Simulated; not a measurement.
**Run report: NbP, molecular dynamics (part 1 of 5)**

- system: NbP (disordered cell, 22 atoms in the cell)
- method: DFT PBE, scalar-relativistic, plane waves, PAW, no spin polarisation

It belongs to a series of runs on one base structure; here: Langevin dynamics at 2400 K from the last frame before. Figures and captions count atoms from 1; the log counts them from 0 in places.

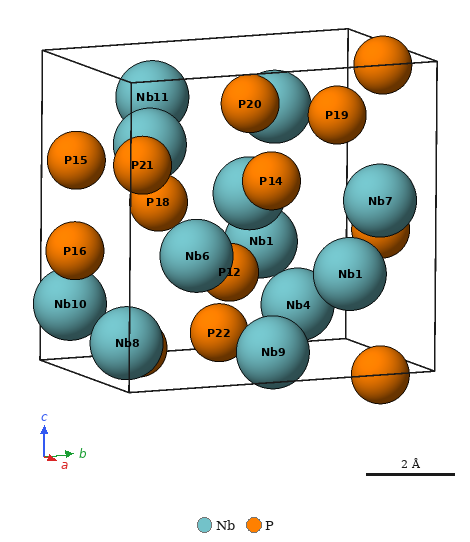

Fig. 1: The starting structure (spheres-only view of the cell of the calculation, seen slightly off an axis; atoms are numbered from 1 in the order of the input). An atom can appear more than once, as a periodic image.

**The input**
```yaml
crystal:
  lattice:
    - [7.099341, 0.007247, 0.097011]
    - [0.007247, 7.255308, 0.131698]
    - [0.097011, 0.131698, 7.112329]
  atoms:
    - { symbol: Nb, position: [0.0206835509, 0.7137804146, 0.3357642792] }
    - { symbol: Nb, position: [0.5415545143, 0.1958136241, 0.7388028451] }
    - { symbol: Nb, position: [0.1190410698, 0.7269506116, 0.779919862] }
    - { symbol: Nb, position: [0.4011735243, 0.7244365064, 0.1711421868] }
    - { symbol: Nb, position: [0.3569000207, 0.5775115127, 0.5359404662] }
    - { symbol: Nb, position: [0.8344855327, 0.2658750556, 0.4058554193] }
    - { symbol: Nb, position: [0.675277378, 0.9115948066, 0.5226981089] }
    - { symbol: Nb, position: [0.669025729, 0.0875962808, 0.1186728181] }
    - { symbol: Nb, position: [0.7977358686, 0.528942985, 0.0722199562] }
    - { symbol: Nb, position: [0.1097207636, 0.0643394428, 0.1885343592] }
    - { symbol: Nb, position: [0.1345995012, 0.3215614591, 0.8404119038] }
    - { symbol: P, position: [0.5469333789, 0.4583966846, 0.3093812216] }
    - { symbol: P, position: [0.3575069074, 0.2160393384, 0.0611901466] }
    - { symbol: P, position: [0.7790022232, 0.5255152503, 0.6239365228] }
    - { symbol: P, position: [0.2554502558, 0.0391384375, 0.6690734403] }
    - { symbol: P, position: [0.3734082018, 0.0025049329, 0.3919845386] }
    - { symbol: P, position: [0.8698877134, 0.8603200784, 0.9842327511] }
    - { symbol: P, position: [0.1408427952, 0.342597852, 0.500813813] }
    - { symbol: P, position: [0.4660409783, 0.8302679972, 0.7824524659] }
    - { symbol: P, position: [0.5127368541, 0.5315505207, 0.8449240956] }
    - { symbol: P, position: [0.8704455716, 0.0764442896, 0.715129216] }
    - { symbol: P, position: [0.1533080885, 0.5413242959, 0.0669575646] }
  symmetry: { detect: false }
basis:
  ecutwfc: 420
  xc_grid: 1
kpoints:
  mp_grid: { grid: [1, 1, 1], shift: [0.25, 0.25, 0.25] }
hamiltonian:
  xc: pbe
scf:
  occupations: { method: fermi_dirac, width: 0.2068 }
  lower_state_search: "off"
  convergence: { dr2_threshold: 1.0e-05 }
output:
  forces: true
  stress: true
md:
  timestep: 3.0
  n_steps: 75
  ensemble: nvt_langevin
  friction: 0.005
  temperature: 2400.0
  initial_velocities: maxwell_boltzmann
  seed: 94966
```

Machine: 2 threads of AMD EPYC (Zen 3), 189 GiB of memory available, shared host.

Command:
```bash
dft run input.yaml --threads 2 --pin off --max-ram 5120MiB --backend cpu --events-out ev --progress --plain --runs-dir out
```

**What the program printed**
```
Warning: scf.convergence.dr2_threshold = 1e-5 eV is looser than this run's default, which is 1e-7 eV or tighter. The error in the forces grows as the threshold's square root, so leave the key out unless less accurate forces are enough
Warning: output.stress: scf.convergence.dr2_threshold = 1e-5 eV is looser than the 2.2e-9 eV advised for a printed stress (1e-10 eV for each atom of the cell: 22). What an SCF threshold leaves in a stress goes as its square root, and in the free energy as the threshold itself, and one threshold admits the most on a small cell: of the crystals measured, under no hybrid functional and no lock of the moments, on runs that ended without the residual-converged pass, on stresses that held no estimate of that error, the worst erred by over 100 MPa in a component at 1e-7 eV an atom and by under 5 at 1e-10. Set scf.convergence.dr2_threshold to 2.2e-9 eV or tighter. The threshold is an SCF's pass mark: one that does not reach it within its budget of iterations ends unconverged, or closes short of it on a stop that the run arms, and scf.convergence.dr2_threshold's page says what that costs each kind of run
band count auto-derived: 126 (N_el = 198.0; filled up to band 99; 121 by the electrons, moments and atoms)
Engine: dft, x86_64-unknown-linux-gnu
Pseudopotentials: kind: paw
Pseudopotential: Nb, paw, valence charge 13, recommended cutoff 420 eV (normal), Nb.paw
Pseudopotential: P, paw, valence charge 5, recommended cutoff 420 eV (normal), P.paw
Functional definition: PBE
  parameter kappa = 0.804
  parameter beta = 0.06672455060314922
  exchange = pbe_x(kappa = kappa, mu = beta*pi^2/3)
  correlation = pbe_c(beta = beta)
Crystal: 22 atoms, lattice volume = 366.150 Å³
Basis set: ecut = 420 eV, 7133 PW (Γ)
Bands: 126, of which v1, the nominal top of the filled ones, is band 99 counted from 1 (98 counted from 0)
Symmetry: 1 space group operations
k-points: 1
Non-local potential: Nb, projectors of the file, l = 0: 3, l = 1: 2, l = 2: 2, l = 3: 1
Non-local potential: P, projectors of the file, l = 0: 2, l = 1: 2, l = 2: 2
PAW form: soft (Blöchl's): semilocal exchange-correlation on the pseudo side does not see the compensation charge
PAW one-centre angular grid: Nb, 590 points (default); XC on 64 Gauss nodes
PAW one-centre angular grid: P, 110 points (default); XC on 64 Gauss nodes
Initial density: superposition of atomic densities (neutral atoms: chi_scale 0, normalization atom), corrected by the library's trained network
Initial wavefunctions: pseudopotential atomic-orbital guess
Functional: x = pbe(κ = 0.804, μ = 0.2195149727645171), c = pbe(β = 0.06672455060314922)
SCF iter   1: F=—  HF=-58389.513826 eV  |F-HF|=—  |Δ(HF+E_count)|=         —  Δρ=8.82e-3  dr2=3.92e-1  ethr=1.77e-3  ⟨swp⟩=7.0  Hψ=561  notcnv=0
preconditioner: auto → Kerker (q_TF=auto, 2.463 Å⁻¹)  [metal: Δε(μ)=0.079 eV  Ē_g=6.279 eV  σ=0.207 eV  W_gap=0.10  n_scr=82 (ndim 8)  ℏωp=20.4 eV  f_vac=0.000  D(μ)=15.29/eV (n_scr^D=128)]
SCF iter   2: F=—  HF=-58389.476726 eV  |F-HF|=—  |Δ(HF+E_count)|=   3.71e-2  Δρ=5.04e-3  dr2=1.41e-1  ethr=1.98e-4  ⟨swp⟩=1.0  Hψ=145  notcnv=0
SCF iter   3: F=—  HF=-58389.459938 eV  |F-HF|=—  |Δ(HF+E_count)|=   1.68e-2  Δρ=8.99e-4  dr2=4.82e-3  ethr=7.13e-5  ⟨swp⟩=2.0  Hψ=145  notcnv=0
SCF iter   4: F=—  HF=-58389.459576 eV  |F-HF|=—  |Δ(HF+E_count)|=   3.63e-4  Δρ=3.86e-4  dr2=9.06e-4  ethr=2.43e-6  ⟨swp⟩=2.0  Hψ=148  notcnv=0
SCF iter   5: F=—  HF=-58389.459499 eV  |F-HF|=—  |Δ(HF+E_count)|=   7.70e-5  Δρ=7.36e-5  dr2=2.77e-5  ethr=4.58e-7  ⟨swp⟩=3.0  Hψ=217  notcnv=0
SCF iter   6: F=-58389.459498 eV  HF=-58389.459499 eV  |F-HF|=6.50e-7  |Δ(HF+E_count)|=   3.08e-7  Δρ=1.80e-5  dr2=2.01e-6  ethr=5.05e-9  ⟨swp⟩=4.0  Hψ=391  notcnv=0
SCF 1 converged in 6 iterations: F = -58389.459498 eV  dr2 = 2.01e-6
  greatest PAW one-centre occupation: 0.998 electrons in one spin orbital (limit 2), on the Nb atom at site 5 (counted from 0), in its partial waves of l = 0
md step     0: t =     0.00 fs  T =  2290.9 K  F+E_penalty+E_count = -58389.45949820 eV  E_kin = 6.514704 eV  P_inst = 10.6017 GPa  (6 SCF iters)
Initial density: handed on by an earlier stage of this run
Initial wavefunctions: those handed on with the density
iter 1 solved again at ethr=6.25e-5 eV; its pass at ethr=3.10e-3 eV (dr2=1.24e-1 eV) is discarded
SCF iter   1: F=—  HF=-58389.656327 eV  |F-HF|=—  |Δ(HF+E_count)|=         —  Δρ=4.51e-3  dr2=1.33e-1  ethr=6.25e-5  ⟨swp⟩=2.0  Hψ=591  notcnv=0
preconditioner: auto → Kerker (q_TF=auto, 2.463 Å⁻¹)  [metal: Δε(μ)=0.096 eV  Ē_g=6.278 eV  σ=0.207 eV  W_gap=0.11  n_scr=82 (ndim 8)  ℏωp=20.4 eV  f_vac=0.000  D(μ)=15.56/eV (n_scr^D=130)]
SCF iter   2: F=—  HF=-58389.641908 eV  |F-HF|=—  |Δ(HF+E_count)|=   1.44e-2  Δρ=2.59e-3  dr2=4.35e-2  ethr=6.25e-5  ⟨swp⟩=1.0  Hψ=126  notcnv=0
SCF iter   3: F=—  HF=-58389.634821 eV  |F-HF|=—  |Δ(HF+E_count)|=   7.09e-3  Δρ=3.09e-4  dr2=4.07e-4  ethr=2.19e-5  ⟨swp⟩=2.0  Hψ=160  notcnv=0
SCF iter   4: F=—  HF=-58389.634848 eV  |F-HF|=—  |Δ(HF+E_count)|=   2.72e-5  Δρ=6.63e-5  dr2=2.73e-5  ethr=2.05e-7  ⟨swp⟩=3.0  Hψ=193  notcnv=0
iter 5 did not close the SCF: its close was put off for the readings that it lacked (scf_convergence_deferred on its scf_iter line)
SCF iter   5: F=-58389.634847 eV  HF=-58389.634847 eV  |F-HF|=5.45e-7  |Δ(HF+E_count)|=   7.48e-7  Δρ=1.65e-5  dr2=1.48e-6  ethr=1.38e-8  ⟨swp⟩=3.0  Hψ=255  notcnv=0
SCF iter   6: F=-58389.634847 eV  HF=-58389.634847 eV  |F-HF|=4.56e-8  |Δ(HF+E_count)|=   7.49e-8  Δρ=4.29e-6  dr2=1.21e-7  ethr=7.46e-10  ⟨swp⟩=1.0  Hψ=320  notcnv=0
SCF 2 converged in 6 iterations: F = -58389.634847 eV  dr2 = 1.21e-7
md step     1: t =     3.00 fs  T =  2599.2 K  F+E_penalty+E_count = -58389.63484703 eV  E_kin = 7.391295 eV  P_inst = 10.6763 GPa  (6 SCF iters)
[... from here on the SCF iterations and repeated set-up lines of each step are left out, up to the last step ...]
SCF 3 converged in 6 iterations: F = -58389.769705 eV  dr2 = 8.94e-8
md step     2: t =     6.00 fs  T =  2592.6 K  F+E_penalty+E_count = -58389.76970461 eV  E_kin = 7.372618 eV  P_inst = 10.5186 GPa  (6 SCF iters)
SCF 4 converged in 6 iterations: F = -58389.849342 eV  dr2 = 1.05e-7
md step     3: t =     9.00 fs  T =  2697.6 K  F+E_penalty+E_count = -58389.84934248 eV  E_kin = 7.671348 eV  P_inst = 10.5187 GPa  (6 SCF iters)
SCF 5 converged in 6 iterations: F = -58389.855787 eV  dr2 = 1.30e-7
md step     4: t =    12.00 fs  T =  2686.5 K  F+E_penalty+E_count = -58389.85578718 eV  E_kin = 7.639691 eV  P_inst = 10.5216 GPa  (6 SCF iters)
SCF 6 converged in 4 iterations: F = -58389.851003 eV  dr2 = 5.95e-7
md step     5: t =    15.00 fs  T =  2792.1 K  F+E_penalty+E_count = -58389.85100295 eV  E_kin = 7.939943 eV  P_inst = 10.6245 GPa  (4 SCF iters)
SCF 7 converged in 4 iterations: F = -58389.960108 eV  dr2 = 1.00e-6
md step     6: t =    18.00 fs  T =  2797.0 K  F+E_penalty+E_count = -58389.96010785 eV  E_kin = 7.953850 eV  P_inst = 10.5184 GPa  (4 SCF iters)
SCF 8 converged in 4 iterations: F = -58390.217649 eV  dr2 = 1.42e-6
md step     7: t =    21.00 fs  T =  2840.9 K  F+E_penalty+E_count = -58390.21764910 eV  E_kin = 8.078710 eV  P_inst = 10.2889 GPa  (4 SCF iters)
SCF 9 converged in 4 iterations: F = -58390.561974 eV  dr2 = 1.59e-6
md step     8: t =    24.00 fs  T =  2791.3 K  F+E_penalty+E_count = -58390.56197354 eV  E_kin = 7.937783 eV  P_inst = 9.8740 GPa  (4 SCF iters)
SCF 10 converged in 4 iterations: F = -58390.906365 eV  dr2 = 1.55e-6
md step     9: t =    27.00 fs  T =  2943.1 K  F+E_penalty+E_count = -58390.90636535 eV  E_kin = 8.369434 eV  P_inst = 9.6713 GPa  (4 SCF iters)
SCF 11 converged in 6 iterations: F = -58391.234341 eV  dr2 = 3.07e-7
md step    10: t =    30.00 fs  T =  3034.3 K  F+E_penalty+E_count = -58391.23434082 eV  E_kin = 8.628726 eV  P_inst = 9.4704 GPa  (6 SCF iters)
SCF 12 converged in 4 iterations: F = -58391.510365 eV  dr2 = 7.32e-7
md step    11: t =    33.00 fs  T =  3136.6 K  F+E_penalty+E_count = -58391.51036504 eV  E_kin = 8.919679 eV  P_inst = 9.3103 GPa  (4 SCF iters)
SCF 13 converged in 4 iterations: F = -58391.637930 eV  dr2 = 9.89e-7
md step    12: t =    36.00 fs  T =  3129.8 K  F+E_penalty+E_count = -58391.63793034 eV  E_kin = 8.900200 eV  P_inst = 9.1868 GPa  (4 SCF iters)
SCF 14 converged in 4 iterations: F = -58391.615340 eV  dr2 = 1.64e-6
md step    13: t =    39.00 fs  T =  3286.0 K  F+E_penalty+E_count = -58391.61533953 eV  E_kin = 9.344352 eV  P_inst = 9.3100 GPa  (4 SCF iters)
SCF 15 converged in 4 iterations: F = -58391.432886 eV  dr2 = 6.57e-7
md step    14: t =    42.00 fs  T =  2999.8 K  F+E_penalty+E_count = -58391.43288599 eV  E_kin = 8.530477 eV  P_inst = 9.1571 GPa  (4 SCF iters)
SCF 16 converged in 4 iterations: F = -58391.141770 eV  dr2 = 1.23e-6
md step    15: t =    45.00 fs  T =  2866.5 K  F+E_penalty+E_count = -58391.14177038 eV  E_kin = 8.151526 eV  P_inst = 9.1559 GPa  (4 SCF iters)
SCF 17 converged in 4 iterations: F = -58390.841598 eV  dr2 = 1.20e-6
md step    16: t =    48.00 fs  T =  2703.2 K  F+E_penalty+E_count = -58390.84159768 eV  E_kin = 7.687200 eV  P_inst = 9.0512 GPa  (4 SCF iters)
SCF 18 converged in 4 iterations: F = -58390.619141 eV  dr2 = 1.44e-6
md step    17: t =    51.00 fs  T =  2666.8 K  F+E_penalty+E_count = -58390.61914101 eV  E_kin = 7.583554 eV  P_inst = 8.9086 GPa  (4 SCF iters)
SCF 19 converged in 4 iterations: F = -58390.667072 eV  dr2 = 3.17e-6
md step    18: t =    54.00 fs  T =  2747.5 K  F+E_penalty+E_count = -58390.66707190 eV  E_kin = 7.812991 eV  P_inst = 8.5479 GPa  (4 SCF iters)
SCF 20 converged in 4 iterations: F = -58391.110272 eV  dr2 = 1.45e-6
md step    19: t =    57.00 fs  T =  3020.5 K  F+E_penalty+E_count = -58391.11027226 eV  E_kin = 8.589509 eV  P_inst = 7.9309 GPa  (4 SCF iters)
SCF 21 converged in 6 iterations: F = -58391.802670 eV  dr2 = 3.30e-7
md step    20: t =    60.00 fs  T =  3139.1 K  F+E_penalty+E_count = -58391.80267021 eV  E_kin = 8.926710 eV  P_inst = 6.9604 GPa  (6 SCF iters)
SCF 22 converged in 4 iterations: F = -58392.521696 eV  dr2 = 1.93e-6
md step    21: t =    63.00 fs  T =  3435.0 K  F+E_penalty+E_count = -58392.52169588 eV  E_kin = 9.768200 eV  P_inst = 6.1423 GPa  (4 SCF iters)
SCF 23 converged in 4 iterations: F = -58393.066543 eV  dr2 = 2.10e-6
md step    22: t =    66.00 fs  T =  3782.1 K  F+E_penalty+E_count = -58393.06654306 eV  E_kin = 10.755097 eV  P_inst = 5.6145 GPa  (4 SCF iters)
SCF 24 converged in 4 iterations: F = -58393.289763 eV  dr2 = 1.77e-6
md step    23: t =    69.00 fs  T =  3831.4 K  F+E_penalty+E_count = -58393.28976291 eV  E_kin = 10.895543 eV  P_inst = 5.3224 GPa  (4 SCF iters)
SCF 25 converged in 4 iterations: F = -58393.118106 eV  dr2 = 2.36e-6
md step    24: t =    72.00 fs  T =  3710.2 K  F+E_penalty+E_count = -58393.11810619 eV  E_kin = 10.550905 eV  P_inst = 5.4760 GPa  (4 SCF iters)
SCF 26 converged in 4 iterations: F = -58392.603195 eV  dr2 = 2.11e-6
md step    25: t =    75.00 fs  T =  3559.1 K  F+E_penalty+E_count = -58392.60319534 eV  E_kin = 10.121116 eV  P_inst = 6.0712 GPa  (4 SCF iters)
SCF 27 converged in 4 iterations: F = -58391.981717 eV  dr2 = 3.56e-6
md step    26: t =    78.00 fs  T =  3126.4 K  F+E_penalty+E_count = -58391.98171727 eV  E_kin = 8.890718 eV  P_inst = 6.6057 GPa  (4 SCF iters)
SCF 28 converged in 4 iterations: F = -58391.474727 eV  dr2 = 2.03e-6
md step    27: t =    81.00 fs  T =  2999.5 K  F+E_penalty+E_count = -58391.47472725 eV  E_kin = 8.529728 eV  P_inst = 7.2894 GPa  (4 SCF iters)
SCF 29 converged in 4 iterations: F = -58391.159367 eV  dr2 = 2.59e-6
md step    28: t =    84.00 fs  T =  3005.6 K  F+E_penalty+E_count = -58391.15936717 eV  E_kin = 8.547183 eV  P_inst = 7.8857 GPa  (4 SCF iters)
SCF 30 converged in 4 iterations: F = -58391.044283 eV  dr2 = 1.09e-6
md step    29: t =    87.00 fs  T =  2841.4 K  F+E_penalty+E_count = -58391.04428281 eV  E_kin = 8.080164 eV  P_inst = 8.1491 GPa  (4 SCF iters)
SCF 31 converged in 6 iterations: F = -58391.096703 eV  dr2 = 2.55e-7
md step    30: t =    90.00 fs  T =  2943.0 K  F+E_penalty+E_count = -58391.09670332 eV  E_kin = 8.369183 eV  P_inst = 8.4142 GPa  (6 SCF iters)
SCF 32 converged in 4 iterations: F = -58391.229185 eV  dr2 = 1.20e-6
md step    31: t =    93.00 fs  T =  2846.9 K  F+E_penalty+E_count = -58391.22918464 eV  E_kin = 8.095789 eV  P_inst = 8.4019 GPa  (4 SCF iters)
SCF 33 converged in 3 iterations: F = -58391.332195 eV  dr2 = 7.74e-6
md step    32: t =    96.00 fs  T =  2787.7 K  F+E_penalty+E_count = -58391.33219538 eV  E_kin = 7.927385 eV  P_inst = 8.4548 GPa  (3 SCF iters)
SCF 34 converged in 4 iterations: F = -58391.366464 eV  dr2 = 1.20e-6
md step    33: t =    99.00 fs  T =  2692.9 K  F+E_penalty+E_count = -58391.36646433 eV  E_kin = 7.657802 eV  P_inst = 8.5386 GPa  (4 SCF iters)
SCF 35 converged in 4 iterations: F = -58391.295180 eV  dr2 = 1.67e-6
md step    34: t =   102.00 fs  T =  2729.2 K  F+E_penalty+E_count = -58391.29518032 eV  E_kin = 7.761059 eV  P_inst = 8.8491 GPa  (4 SCF iters)
SCF 36 converged in 4 iterations: F = -58391.064861 eV  dr2 = 1.44e-6
md step    35: t =   105.00 fs  T =  2503.4 K  F+E_penalty+E_count = -58391.06486078 eV  E_kin = 7.119063 eV  P_inst = 9.1238 GPa  (4 SCF iters)
SCF 37 converged in 4 iterations: F = -58390.723700 eV  dr2 = 1.73e-6
md step    36: t =   108.00 fs  T =  2524.0 K  F+E_penalty+E_count = -58390.72369991 eV  E_kin = 7.177444 eV  P_inst = 9.7085 GPa  (4 SCF iters)
SCF 38 converged in 4 iterations: F = -58390.316780 eV  dr2 = 1.10e-6
md step    37: t =   111.00 fs  T =  2386.3 K  F+E_penalty+E_count = -58390.31678005 eV  E_kin = 6.785845 eV  P_inst = 10.2379 GPa  (4 SCF iters)
SCF 39 converged in 4 iterations: F = -58389.945925 eV  dr2 = 1.14e-6
md step    38: t =   114.00 fs  T =  2198.1 K  F+E_penalty+E_count = -58389.94592548 eV  E_kin = 6.250656 eV  P_inst = 10.7008 GPa  (4 SCF iters)
SCF 40 converged in 4 iterations: F = -58389.729201 eV  dr2 = 2.11e-6
md step    39: t =   117.00 fs  T =  1997.7 K  F+E_penalty+E_count = -58389.72920141 eV  E_kin = 5.680821 eV  P_inst = 10.9666 GPa  (4 SCF iters)
SCF 41 converged in 6 iterations: F = -58389.768509 eV  dr2 = 1.77e-7
md step    40: t =   120.00 fs  T =  1995.9 K  F+E_penalty+E_count = -58389.76850874 eV  E_kin = 5.675917 eV  P_inst = 11.0935 GPa  (6 SCF iters)
SCF 42 converged in 4 iterations: F = -58390.065064 eV  dr2 = 1.24e-6
md step    41: t =   123.00 fs  T =  2429.4 K  F+E_penalty+E_count = -58390.06506362 eV  E_kin = 6.908471 eV  P_inst = 11.2949 GPa  (4 SCF iters)
SCF 43 converged in 4 iterations: F = -58390.515796 eV  dr2 = 1.41e-6
md step    42: t =   126.00 fs  T =  2630.5 K  F+E_penalty+E_count = -58390.51579573 eV  E_kin = 7.480492 eV  P_inst = 11.1410 GPa  (4 SCF iters)
SCF 44 converged in 4 iterations: F = -58390.986381 eV  dr2 = 1.14e-6
md step    43: t =   129.00 fs  T =  2500.9 K  F+E_penalty+E_count = -58390.98638077 eV  E_kin = 7.111842 eV  P_inst = 10.6961 GPa  (4 SCF iters)
SCF 45 converged in 4 iterations: F = -58391.389474 eV  dr2 = 2.54e-6
md step    44: t =   132.00 fs  T =  2611.9 K  F+E_penalty+E_count = -58391.38947363 eV  E_kin = 7.427379 eV  P_inst = 10.5656 GPa  (4 SCF iters)
SCF 46 converged in 4 iterations: F = -58391.723548 eV  dr2 = 1.99e-6
md step    45: t =   135.00 fs  T =  2497.5 K  F+E_penalty+E_count = -58391.72354751 eV  E_kin = 7.102165 eV  P_inst = 10.3722 GPa  (4 SCF iters)
SCF 47 converged in 4 iterations: F = -58392.008052 eV  dr2 = 1.42e-6
md step    46: t =   138.00 fs  T =  2512.4 K  F+E_penalty+E_count = -58392.00805238 eV  E_kin = 7.144685 eV  P_inst = 10.4306 GPa  (4 SCF iters)
SCF 48 converged in 4 iterations: F = -58392.214365 eV  dr2 = 2.09e-6
```

Cost: the PBE dynamics run behind this (22 atoms in its input) took 7.3 min of wall time on 2 threads of AMD EPYC (Zen 3). The machine was shared, so the time is rough. The program was a development build.
